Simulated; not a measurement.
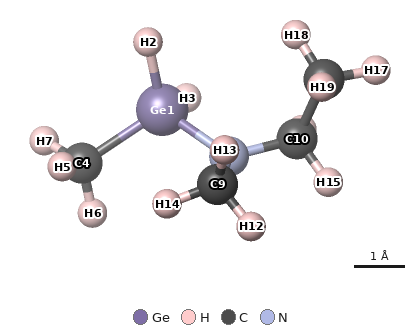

The input geometry of run A (ball-and-stick view, seen at a tilt; atoms are numbered from 1 in the order of the input). Sticks mark near contacts.

## Two runs on C4H13GeN

System: C4H13GeN (GeH2Me(NMeEt)).
Method of run A: RKS PBE-D4/def2-TZVP.

The geometry comes from this level: B3LYP-D4/def2-SVP. Text and figures count atoms from 1; the logs count them from 0 in places.

**Input, run A**
```yaml
crystal:
  periodic: [false, false, false]
  atoms:
    - {symbol: Ge, position_ang: [0.714035, 1.291574, 0.259666]}
    - {symbol: H, position_ang: [1.309225, 1.036347, 1.676715]}
    - {symbol: H, position_ang: [1.878397, 1.497819, -0.734556]}
    - {symbol: C, position_ang: [-0.470096, 2.852548, 0.337264]}
    - {symbol: H, position_ang: [-1.226154, 2.737470, 1.128377]}
    - {symbol: H, position_ang: [-0.981656, 2.985265, -0.627667]}
    - {symbol: H, position_ang: [0.118338, 3.757071, 0.555120]}
    - {symbol: N, position_ang: [-0.248541, -0.145176, -0.405431]}
    - {symbol: C, position_ang: [-1.532772, -0.467854, 0.181680]}
    - {symbol: C, position_ang: [0.470442, -1.273016, -0.977399]}
    - {symbol: C, position_ang: [1.039353, -2.284644, 0.025954]}
    - {symbol: H, position_ang: [-2.157959, -1.021198, -0.545309]}
    - {symbol: H, position_ang: [-1.481831, -1.089036, 1.102045]}
    - {symbol: H, position_ang: [-2.082196, 0.450956, 0.442082]}
    - {symbol: H, position_ang: [-0.210937, -1.801231, -1.674066]}
    - {symbol: H, position_ang: [1.294340, -0.881592, -1.599732]}
    - {symbol: H, position_ang: [1.555185, -3.107692, -0.495926]}
    - {symbol: H, position_ang: [1.766104, -1.806358, 0.703424]}
    - {symbol: H, position_ang: [0.246724, -2.731235, 0.647750]}
basis:
  gaussian: {orbitals: def2-TZVP, initial_orbitals: start.molden}
hamiltonian: {xc: pbe, dispersion: d4}
scf: {omitted_lower_state_checks: [starts]}
output: {orbitals: {seedname: orbitals}}
```

Command:
```bash
dft run in.yaml --threads 4 --pin off --events-out ev --progress --plain --max-ram 8704MiB
```

Hardware: 4 threads of Arm Neoverse V2, 23 GiB of memory available, shared host.

**Output (run A)**
```
Functional definition: PBE
  parameter kappa = 0.804
  parameter beta = 0.06672455060314922
  exchange = pbe_x(kappa = kappa, mu = beta*pi^2/3)
  correlation = pbe_c(beta = beta)
these checks for a lower state are left out or cut short: starts
1805 factors; their error is unknown
mean field evaluation 1: about -62353.6914 eV, gradient 1.2e1 eV
mean field evaluation 2: about -62353.8479 eV, gradient 1.7e-1 eV
mean field evaluation 4: about -62353.7895 eV, gradient 6.5e-4 eV
mean field -62353.78950199 eV, -2291.4594992816 hartree, gradient 1.8e-5 eV, S^2 0.000000; 0 other end points of the search recorded, 0 dependent functions left out
reference -62353.78955698 eV, -2291.4595013024 hartree; 38, 38 occupied and 243, 243 virtual orbitals, 1805 factors
Total energy: -62354.21808571 eV, -2291.4752494428 hartree
Checks for a lower state left out: starts
```

The input of run B differs as follows (lines with − go, lines with + come):
```diff
-hamiltonian: {xc: pbe, dispersion: d4}
+hamiltonian: {xc: pbe0, dispersion: d4}
```

How does run B compare with run A?

The total energies belong to different models, so their difference says nothing on which is more stable or more accurate. The HOMO goes from −4.67 to −5.97 eV. The LUMO goes from 0.25 to 1.05 eV. On the same kind of shared host run B took about 1.8 times as long.

**Output (run B)**
```
Functional definition: PBE0
  parameter a = 0.25
  parameter kappa = 0.804
  parameter beta = 0.06672455060314922
  exchange = (1 - a)*pbe_x(kappa = kappa, mu = beta*pi^2/3) + a*exact_x
  correlation = pbe_c(beta = beta)
these checks for a lower state are left out or cut short: starts
1848 factors; their error is unknown
mean field evaluation 1: about -62352.8494 eV, gradient 1.5e2 eV
mean field evaluation 2: about -62356.0311 eV, gradient 3.8e0 eV
mean field evaluation 4: about -62356.3199 eV, gradient 5.4e-1 eV
mean field evaluation 8: about -62356.3203 eV, gradient 2.4e-5 eV
mean field -62356.32032832 eV, -2291.5525054339 hartree, gradient 2.4e-5 eV, S^2 0.000000; 0 other end points of the search recorded, 0 dependent functions left out
reference -62356.32036910 eV, -2291.5525069323 hartree; 38, 38 occupied and 243, 243 virtual orbitals, 1848 factors
Total energy: -62356.68564124 eV, -2291.5659304359 hartree
Checks for a lower state left out: starts
```

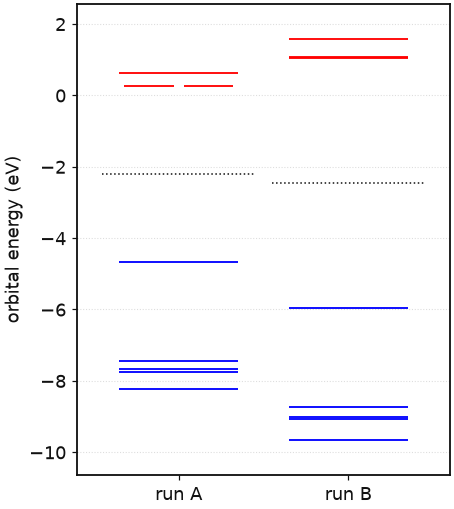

The five highest filled and three lowest empty orbital energies of the two runs; the dotted lines part filled from empty levels. The HOMO–LUMO gap is 4.92 eV in run A and 7.01 eV in run B.

**The two runs side by side**

```csv
quantity,run A,run B
outcome,converged,converged
total energy (hartree),−2291.475249,−2291.565930
HOMO (eV),−4.67,−5.97
LUMO (eV),0.25,1.05
basis functions,281,281
wall time (shared host),3.6 s,6.5 s
```
